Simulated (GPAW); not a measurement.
# An Al chain with two N atoms in line: relaxation, then transmission at several levels

How well does an Al chain with two N atoms in line conduct once its atoms have relaxed, and how much do cheaper levels lose?

Main program and level: GPAW 26.7.0; GPAW LCAO, PAW setups; relaxation of the junction within the symmetry of its start, lead ends held, in the first sound run; inputs show where later runs differ.

### 1. The starting structure

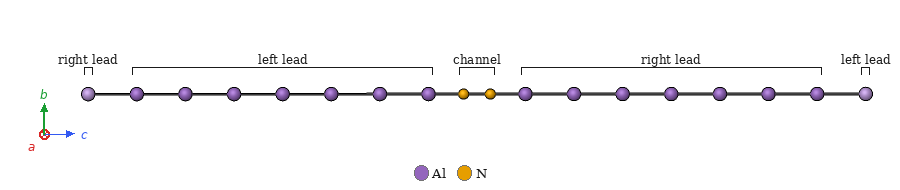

Start, viewed from the side, with the c axis across the page; aluminium purple, nitrogen orange. Some periodic images of atoms are drawn too.

The cell holds 16 atoms: 14 Al and 2 N. Cell: a = 9.000 Å, b = 9.000 Å, c = 35.983 Å, α = 90.0°, β = 90.0°, γ = 90.0°. Regions: left lead, 7 atoms (7 Al); channel, 2 atoms (2 N); right lead, 7 atoms (7 Al). Vacuum lies along a and b. The structure is stacked along c, and the current runs across the ab planes.

### 2. Relaxation

Transmission follows bond lengths closely, so the atoms between the held lead ends are relaxed first, within whatever symmetry the start has.

run.py reads:

```python
import json
from ase import Atoms
from ase.constraints import FixAtoms
from ase.optimize import BFGS
from gpaw import GPAW, FermiDirac

device = Atoms(
    ['Al', 'Al', 'Al', 'Al', 'Al', 'Al', 'Al', 'N', 'N', 'Al', 'Al', 'Al', 'Al', 'Al', 'Al', 'Al'],
    positions=[
        [4.50000, 4.50000, 1.20000],
        [4.50000, 4.50000, 3.60000],
        [4.50000, 4.50000, 6.00000],
        [4.50000, 4.50000, 8.40000],
        [4.50000, 4.50000, 10.80000],
        [4.50000, 4.50000, 13.20000],
        [4.50000, 4.50000, 15.60000],
        [4.50000, 4.50000, 17.33130],
        [4.50000, 4.50000, 18.65130],
        [4.50000, 4.50000, 20.38260],
        [4.50000, 4.50000, 22.78260],
        [4.50000, 4.50000, 25.18260],
        [4.50000, 4.50000, 27.58260],
        [4.50000, 4.50000, 29.98260],
        [4.50000, 4.50000, 32.38260],
        [4.50000, 4.50000, 34.78260]],
    cell=[[9.0, 0.0, 0.0], [0.0, 9.0, 0.0], [0.0, 0.0, 35.9826]],
    pbc=True)

device.set_constraint(FixAtoms([0, 1, 2, 3, 4, 5, 10, 11, 12, 13, 14, 15]))
device.calc = GPAW(mode='lcao', basis='dzp', xc='PBE', h=0.18,
                   kpts={'size': (1, 1, 2), 'gamma': True},
                   symmetry={'tolerance': 1e-3, 'extra_ids': [1, 1, 1, 1, 1, 1, 0, 0, 0, 0, 1, 1, 1, 1, 1, 1]},
                   occupations=FermiDirac(0.1), maxiter=250,
                   mixer=dict(beta=0.1, nmaxold=8, weight=100.0),
                   convergence=dict(density=0.0001), txt='relax.txt')
path = []
opt = BFGS(device, maxstep=0.15)
opt.attach(lambda: path.append((device.get_potential_energy(), device.positions.tolist(), device.get_forces().tolist())))
relaxed = bool(opt.run(fmax=0.05, steps=50))
json.dump(dict(relaxed=relaxed, path=path, positions=device.positions.tolist(), moments=device.get_magnetic_moments().tolist(),
               forces=device.get_forces(apply_constraint=False).tolist()), open('result.json', 'w'))
```

Run with:

```console
$ OMP_NUM_THREADS=1 OPENBLAS_NUM_THREADS=1 python run.py
```

The program printed:

```text
Step          Energy          fmax
BFGS:    0      -39.478148        3.843034
BFGS:    1      -39.589717        2.650211
BFGS:    2      -39.640628        0.505881
BFGS:    3      -39.647627        0.282556
BFGS:    4      -39.651105        0.071704
BFGS:    5      -39.651150        0.014727
```

Run time: 5.6 min. Hardware: 1 thread of Arm Neoverse V1, shared host; peak memory 1.6 GiB.

Relaxation path:

| step | energy less that of the first step (eV) | largest force (eV/Å) |
| --- | --- | --- |
| 1 | 0.0000 | 3.8430 |
| 2 | -0.1130 | 2.6502 |
| 3 | -0.1634 | 0.5059 |
| 4 | -0.1704 | 0.2826 |
| 5 | -0.1740 | 0.0717 |
| 6 | -0.1740 | 0.0147 |

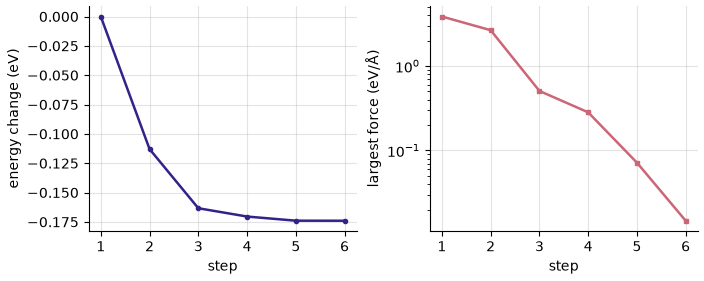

Energy and largest force along the relaxation.

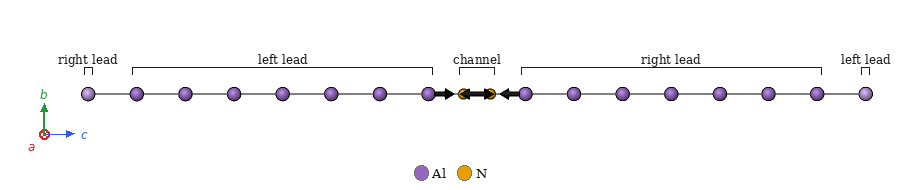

Displacements in the relaxation, exaggerated; the longest in the cell stands for 0.04 Å. Some periodic images of atoms are drawn too.

The atoms that moved most (Å):

| atom | dx | dy | dz | length |
| --- | --- | --- | --- | --- |
| N8 | 0.000 | 0.000 | 0.039 | 0.039 |
| N9 | 0.000 | 0.000 | -0.039 | 0.039 |
| Al10 | 0.000 | 0.000 | -0.030 | 0.030 |
| Al7 | 0.000 | 0.000 | 0.030 | 0.030 |

The relaxation lowered the energy of the cell by 0.174 eV (energies extrapolated to zero smearing; the optimiser's log prints free energies). The largest force left on a free atom is 0.015 eV/Å.

### 3. GPAW, dzp

The script solves lead and junction separately, takes H and S in the orbital basis, and joins semi-infinite leads through their self-energies; the dzp basis is the working standard.

This step: GPAW LCAO, PAW setups; Landauer transmission from Green's functions with principal layers (ASE), zero bias (GPAW 26.7.0).

run.py reads:

```python
import json
import numpy as np
from ase import Atoms
from ase.transport.calculators import TransportCalculator
from gpaw import GPAW, FermiDirac
from gpaw.lcao.tools import get_lcao_hamiltonian
from scipy.linalg import eigh

# The junction with lead layers at both ends, along the third cell vector
device = Atoms(
    ['Al', 'Al', 'Al', 'Al', 'Al', 'Al', 'Al', 'N', 'N', 'Al', 'Al', 'Al', 'Al', 'Al', 'Al', 'Al'],
    positions=[
        [4.50000, 4.50000, 1.20000],
        [4.50000, 4.50000, 3.60000],
        [4.50000, 4.50000, 6.00000],
        [4.50000, 4.50000, 8.40000],
        [4.50000, 4.50000, 10.80000],
        [4.50000, 4.50000, 13.20000],
        [4.50000, 4.50000, 15.63049],
        [4.50000, 4.50000, 17.37001],
        [4.50000, 4.50000, 18.61259],
        [4.50000, 4.50000, 20.35211],
        [4.50000, 4.50000, 22.78260],
        [4.50000, 4.50000, 25.18260],
        [4.50000, 4.50000, 27.58260],
        [4.50000, 4.50000, 29.98260],
        [4.50000, 4.50000, 32.38260],
        [4.50000, 4.50000, 34.78260]],
    cell=[[9.0, 0.0, 0.0], [0.0, 9.0, 0.0], [0.0, 0.0, 35.9826]],
    pbc=True)

# One principal layer of the lead: the first 4 atoms of the device
lead = Atoms(
    ['Al', 'Al', 'Al', 'Al'],
    positions=[
        [4.50000, 4.50000, 1.20000],
        [4.50000, 4.50000, 3.60000],
        [4.50000, 4.50000, 6.00000],
        [4.50000, 4.50000, 8.40000]],
    cell=[[9.0, 0.0, 0.0], [0.0, 9.0, 0.0], [0.0, 0.0, 9.6]],
    pbc=True)

settings = dict(mode='lcao', basis='dzp', xc='PBE', h=0.18,
                occupations=FermiDirac(0.1), maxiter=250,
                mixer=dict(beta=0.1, nmaxold=8, weight=100.0),
                convergence=dict(density=0.0001))
energies = np.arange(-2, 2 + 1e-9, 0.025)
eta = 0.0001
n1, n2 = 1, 1
# k and -k transmit alike, so half of the mesh across the current serves
mesh = [(i, j) for i in range(n1) for j in range(n2) if (i, j) <= (-i % n1, -j % n2)]
weights = np.array([1 if (i, j) == (-i % n1, -j % n2) else 2 for i, j in mesh]) / (n1 * n2)

# [... helper functions left out ...]
fermi_lead = ground_state(lead, (1, 1, 12), 'lead.txt')
fermi_device = ground_state(device, (1, 1, 2), 'device.txt')
# [... loop over the mesh left out, but for ...]
        # Shift the lead onto the potential of the device's first layer
        shift = ((H[:, 0, 0] - H0[:, 0, 0]) / S0[0, 0]).real.mean()
# [...]
kT = 8.617333e-5 * 300
bias = [0.1, 0.2, 0.5, 1.0, 1.5, 2.0]
# [... integrals and printing left out ...]
```

The program printed:

```text
basis functions: device 208, principal layer 52
Fermi level: lead -3.1259 eV, device -3.1134 eV; lead shifted by -0.0047 eV
largest coupling past the next layer 2.45e-15 eV, largest misfit of the first layer 0.021 eV
  E-E_F (eV)   T (one spin)  channels
    -2.000    9.5145e-03    1.0000
    -1.975    9.1950e-03    1.0000
    -1.950    8.8733e-03    1.0000
    -1.925    8.5497e-03    1.0000
    -1.900    8.2241e-03    1.0000
    -1.875    7.8966e-03    1.0000
    -1.850    7.5674e-03    1.0000
    -1.825    7.2366e-03    1.0000
    -1.800    6.9042e-03    1.0000
    -1.775    6.5702e-03    1.0000
    -1.750    6.2348e-03    1.0000
    -1.725    5.8980e-03    1.0000
    -1.700    5.5599e-03    1.0000
    -1.675    5.2204e-03    1.0000
    -1.650    4.8797e-03    1.0000
    -1.625    4.5378e-03    1.0000
[...]
1.825    1.1203e+00    3.0000
     1.850    1.1198e+00    3.0000
     1.875    1.1193e+00    3.0000
     1.900    1.1190e+00    3.0000
     1.925    1.1187e+00    3.0000
     1.950    1.1186e+00    3.0000
     1.975    1.1185e+00    3.0000
     2.000    1.1185e+00    3.0000
conductance at 300 K: 1.6041 G0 a cell; thermopower 0.9939 uV/K
current from the zero-bias T(E) at 0.1 V: 12.407 uA
current from the zero-bias T(E) at 0.2 V: 24.683 uA
current from the zero-bias T(E) at 0.5 V: 59.531 uA
current from the zero-bias T(E) at 1.0 V: 96.829 uA
current from the zero-bias T(E) at 1.5 V: 118.72 uA
current from the zero-bias T(E) at 2.0 V: 143.09 uA
```

Wall time 100 s (1 thread); peak memory 1.7 GiB.

This step gave:

```yaml
conductance: 1.604 G₀
largest_coupling_past_the_next_principal_layer: 2.45e-15 eV
largest_misfit_of_the_first_principal_layer: 0.02088 eV
shift_that_aligns_the_lead: -0.004703 eV
basis_functions_of_the_junction: 208
basis_functions_of_a_principal_layer: 52
transmission_at_the_fermi_level_one_spin: 1.612
open_channels_of_the_lead_at_the_fermi_level_one_spin: 2
```

One spin. Table of transmission, zone mean by energy, zero at the Fermi level:

| energy (eV) | transmission, zone mean |
| --- | --- |
| -2.0000 | 0.00951 |
| -1.7500 | 0.00623 |
| -1.5000 | 0.00281 |
| -1.2500 | 6.5e-11 |
| -1.0000 | 2.6e-12 |
| -0.7500 | 1.9e-12 |
| -0.5000 | 8.0e-11 |
| -0.2500 | 1.43 |
| 0.0000 | 1.61 |
| 0.2500 | 1.40 |
| 0.5000 | 1.18 |
| 0.7500 | 1.09 |
| 0.9250 | 1.84 |
| 1.0000 | 1.46 |
| 1.2500 | 1.20 |
| 1.5000 | 1.14 |
| 1.7500 | 1.12 |
| 2.0000 | 1.12 |

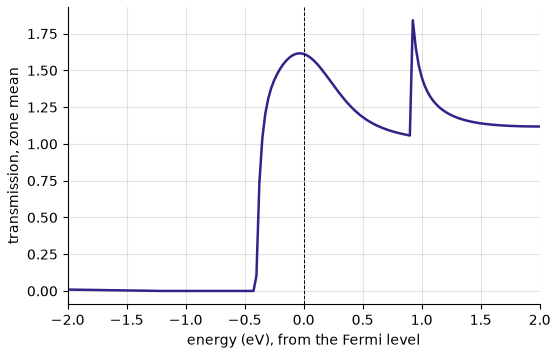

Transmission, zone mean, plotted against energy.

Crossings of the lead's bands, unfolded to its shortest repeat. Open channels, zone mean against energy, zero at the Fermi level:

| energy (eV) | open channels, zone mean |
| --- | --- |
| -2.000 | 1 |
| -1.500 | 1 |
| -1.000 | 0 |
| -0.500 | 0 |
| 0.000 | 2 |
| 0.500 | 2 |
| 1.000 | 3 |
| 1.500 | 3 |
| 2.000 | 3 |

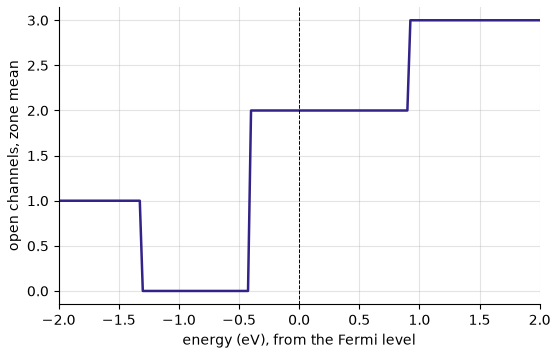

Open channels, zone mean, plotted against energy.

Not self-consistent under bias; the bias window is split evenly. Table of current through one cell, from the zero-bias transmission by bias:

| bias (V) | current through one cell, from the zero-bias transmission (μA) |
| --- | --- |
| 0.100 | 12.4 |
| 0.200 | 24.7 |
| 0.500 | 59.5 |
| 1.000 | 96.8 |
| 1.500 | 119 |
| 2.000 | 143 |

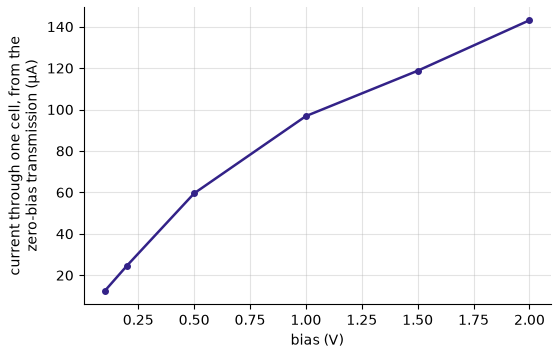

Current through one cell, from the zero-bias transmission against bias.

Transmission of the three most open eigenchannels against energy, zero at the Fermi level:

| energy (eV) | channel 1 | channel 2 | channel 3 |
| --- | --- | --- | --- |
| -2.000 | 0.00951 | 2.1e-12 | 0 |
| -1.500 | 0.00281 | 2.0e-12 | 0 |
| -1.000 | 1.8e-12 | 0 | 0 |
| -0.500 | 3.9e-11 | 3.9e-11 | 1.7e-12 |
| 0.000 | 0.806 | 0.806 | 1.5e-12 |
| 0.500 | 0.591 | 0.591 | 1.2e-11 |
| 1.000 | 0.522 | 0.522 | 0.411 |
| 1.500 | 0.513 | 0.513 | 0.113 |
| 2.000 | 0.523 | 0.523 | 0.0716 |

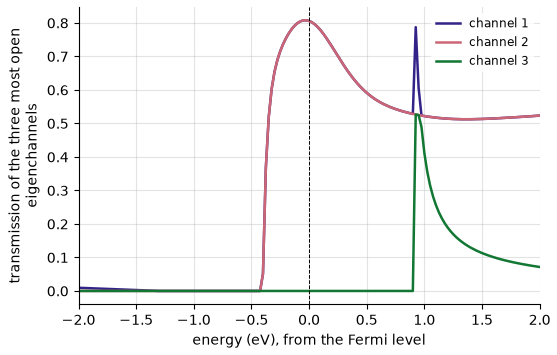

Transmission of the three most open eigenchannels against energy.

Couplings past the next layer reach 2.4e-15 eV, small enough to drop; the matrix elements of the cell's first layer differ from the bulk lead's by up to 0.021 eV. That layer keeps its own values in the calculation, and only beyond it is the lead taken as perfect. The Fermi levels of lead and junction count from different zeros of potential, one for each periodic cell; with both set to zero, the small remaining shift is what aligns them. By hand: G = 1.604 × 77.48 μS = 124 μS, a resistance of 8.05 kΩ; at 0.1 V a linear junction would pass 12.4 μA, and the integral over the bias window gives 12.4 μA.

### 4. GPAW, szp: basis = "szp(dzp)"

The second zeta is dropped, the polarisation orbitals stay.

run.py, as its differences from that of step 3:

```diff
@@ -42,3 +42,3 @@
 
-settings = dict(mode='lcao', basis='dzp', xc='PBE', h=0.18,
+settings = dict(mode='lcao', basis='szp(dzp)', xc='PBE', h=0.18,
                 occupations=FermiDirac(0.1), maxiter=250,
```

The program printed:

```text
basis functions: device 144, principal layer 36
Fermi level: lead -3.5822 eV, device -3.5859 eV; lead shifted by -0.0068 eV
largest coupling past the next layer 1.49e-15 eV, largest misfit of the first layer 0.022 eV
  E-E_F (eV)   T (one spin)  channels
    -2.000    9.6272e-03    1.0000
    -1.975    9.2585e-03    1.0000
    -1.950    8.8872e-03    1.0000
    -1.925    8.5135e-03    1.0000
    -1.900    8.1373e-03    1.0000
    -1.875    7.7587e-03    1.0000
    -1.850    7.3777e-03    1.0000
    -1.825    6.9942e-03    1.0000
    -1.800    6.6084e-03    1.0000
    -1.775    6.2201e-03    1.0000
    -1.750    5.8294e-03    1.0000
    -1.725    5.4363e-03    1.0000
    -1.700    5.0406e-03    1.0000
    -1.675    4.6423e-03    1.0000
    -1.650    4.2414e-03    1.0000
    -1.625    3.8378e-03    1.0000
[...]
1.825    9.9865e-01    3.0000
     1.850    9.9904e-01    3.0000
     1.875    9.9954e-01    3.0000
     1.900    1.0001e+00    3.0000
     1.925    1.0008e+00    3.0000
     1.950    1.0017e+00    3.0000
     1.975    1.0026e+00    3.0000
     2.000    1.0036e+00    3.0000
conductance at 300 K: 1.5209 G0 a cell; thermopower 1.072 uV/K
current from the zero-bias T(E) at 0.1 V: 11.757 uA
current from the zero-bias T(E) at 0.2 V: 23.356 uA
current from the zero-bias T(E) at 0.5 V: 55.797 uA
current from the zero-bias T(E) at 1.0 V: 86.639 uA
current from the zero-bias T(E) at 1.5 V: 106.86 uA
current from the zero-bias T(E) at 2.0 V: 132.93 uA
```

It took 89 s on 1 thread; peak memory 1.7 GiB.

Numbers from this step:

```
conductance                                    : 1.521 G₀
largest coupling past the next principal layer : 1.49e-15 eV
largest misfit of the first principal layer    : 0.02209 eV
shift that aligns the lead                     : -0.006787 eV
basis functions of the junction                : 144
basis functions of a principal layer           : 36
transmission at the Fermi level (one spin)     : 1.531
```

One spin. Transmission, zone mean against energy, zero at the Fermi level:

| energy (eV) | transmission, zone mean |
| --- | --- |
| -2.0000 | 0.00963 |
| -1.7500 | 0.00583 |
| -1.5000 | 0.00178 |
| -1.2500 | 6.5e-12 |
| -1.0000 | 0 |
| -0.7500 | 0 |
| -0.5000 | 2.1e-11 |
| -0.2500 | 1.33 |
| 0.0000 | 1.53 |
| 0.2500 | 1.28 |
| 0.5000 | 1.04 |
| 0.7500 | 1.38 |
| 1.0000 | 1.16 |
| 1.2500 | 1.04 |
| 1.5000 | 1.00 |
| 1.7500 | 0.998 |
| 2.0000 | 1.00 |

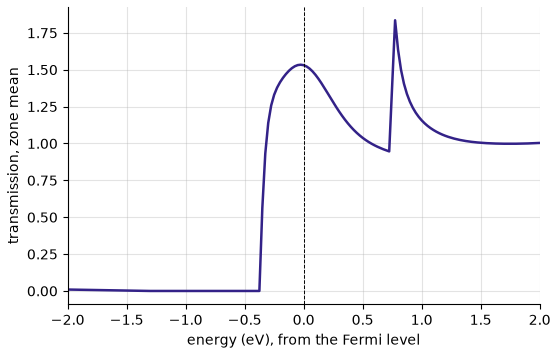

Transmission, zone mean, plotted against energy.

Crossings of the lead's bands, unfolded to its shortest repeat. The open channels, zone mean by energy, zero at the Fermi level:

| energy (eV) | open channels, zone mean |
| --- | --- |
| -2.000 | 1 |
| -1.500 | 1 |
| -1.000 | 0 |
| -0.500 | 0 |
| 0.000 | 2 |
| 0.500 | 2 |
| 1.000 | 3 |
| 1.500 | 3 |
| 2.000 | 3 |

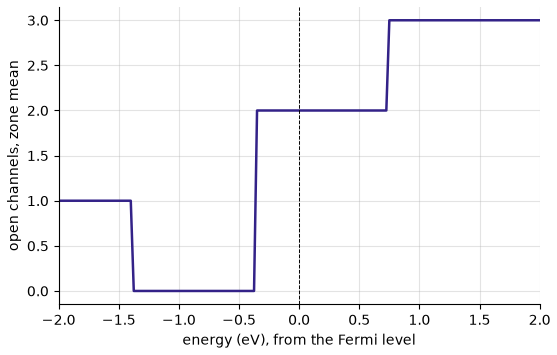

Open channels, zone mean, plotted against energy.

Not self-consistent under bias; the bias window is split evenly. Table of current through one cell, from the zero-bias transmission by bias:

| bias (V) | current through one cell, from the zero-bias transmission (μA) |
| --- | --- |
| 0.100 | 11.8 |
| 0.200 | 23.4 |
| 0.500 | 55.8 |
| 1.000 | 86.6 |
| 1.500 | 107 |
| 2.000 | 133 |

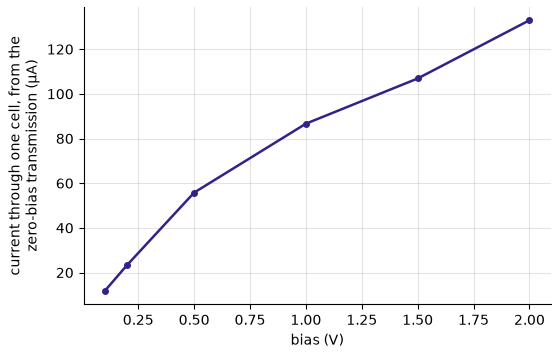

Current through one cell, from the zero-bias transmission against bias.

Table of transmission of the three most open eigenchannels by energy, zero at the Fermi level:

| energy (eV) | channel 1 | channel 2 | channel 3 |
| --- | --- | --- | --- |
| -2.0000 | 0.00963 | 0 | 0 |
| -1.7500 | 0.00583 | 0 | 0 |
| -1.5000 | 0.00178 | 0 | 0 |
| -1.2500 | 6.5e-12 | 0 | 0 |
| -1.0000 | 0 | 0 | 0 |
| -0.7500 | 0 | 0 | 0 |
| -0.5000 | 1.0e-11 | 1.0e-11 | 0 |
| -0.2500 | 0.665 | 0.665 | 0 |
| 0.0000 | 0.765 | 0.765 | 0 |
| 0.2500 | 0.640 | 0.640 | 2.8e-12 |
| 0.5000 | 0.519 | 0.519 | 1.5e-10 |
| 0.7500 | 0.470 | 0.470 | 0.443 |
| 1.0000 | 0.448 | 0.448 | 0.262 |
| 1.2500 | 0.439 | 0.439 | 0.160 |
| 1.5000 | 0.441 | 0.441 | 0.122 |
| 1.7500 | 0.448 | 0.448 | 0.103 |
| 2.0000 | 0.457 | 0.457 | 0.0904 |

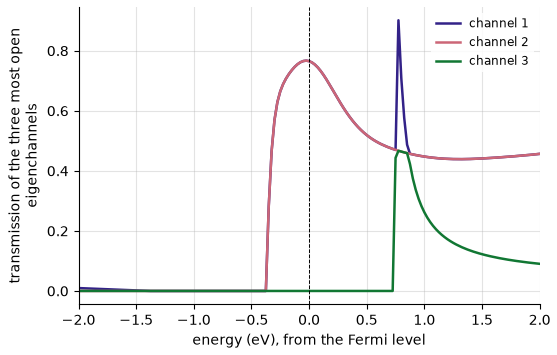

Transmission of the three most open eigenchannels, plotted against energy.

The conductance, 1.52 G₀, lies 5.2 % below that of the dzp run.

### 5. GPAW, sz: basis = "sz(dzp)"

The minimal basis is the cheapest rung: no second zeta and no polarisation.

run.py, as its differences from that of step 4:

```diff
@@ -42,3 +42,3 @@
 
-settings = dict(mode='lcao', basis='szp(dzp)', xc='PBE', h=0.18,
+settings = dict(mode='lcao', basis='sz(dzp)', xc='PBE', h=0.18,
                 occupations=FermiDirac(0.1), maxiter=250,
```

The program printed:

```text
basis functions: device 64, principal layer 16
Fermi level: lead -3.8293 eV, device -3.7884 eV; lead shifted by -0.0053 eV
largest coupling past the next layer 9.49e-16 eV, largest misfit of the first layer 0.025 eV
  E-E_F (eV)   T (one spin)  channels
    -2.000    3.7610e-03    1.0000
    -1.975    3.4028e-03    1.0000
    -1.950    3.0441e-03    1.0000
[...]
1.975    1.3676e+00    3.0000
     2.000    1.3744e+00    3.0000
conductance at 300 K: 1.6096 G0 a cell; thermopower 0.8136 uV/K
current from the zero-bias T(E) at 0.1 V: 12.45 uA
current from the zero-bias T(E) at 0.2 V: 24.777 uA
current from the zero-bias T(E) at 0.5 V: 59.899 uA
current from the zero-bias T(E) at 1.0 V: 99.31 uA
current from the zero-bias T(E) at 1.5 V: 129.11 uA
current from the zero-bias T(E) at 2.0 V: 156.64 uA
```

Run time: 53 s. Hardware: 1 thread; peak memory 1.5 GiB.

Numbers from this step:

```yaml
conductance: 1.610 G₀
largest_coupling_past_the_next_principal_layer: 9.49e-16 eV
largest_misfit_of_the_first_principal_layer: 0.02459 eV
shift_that_aligns_the_lead: -0.005254 eV
basis_functions_of_the_junction: 64
basis_functions_of_a_principal_layer: 16
transmission_at_the_fermi_level_one_spin: 1.617
```

The conductance, 1.61 G₀, lies 0.3 % above that of the dzp run.

[end of part 1 of 2]

[Logs are printed without paths, hosts, clocks, repeated set-up lines and the standing remarks that a program may print on its own settings, such as how far it seeks lower states.]

[Hosts, paths, dates, database ids (printed as entryN), source tags and the programs' standing remarks are cut or masked in the printed files.]
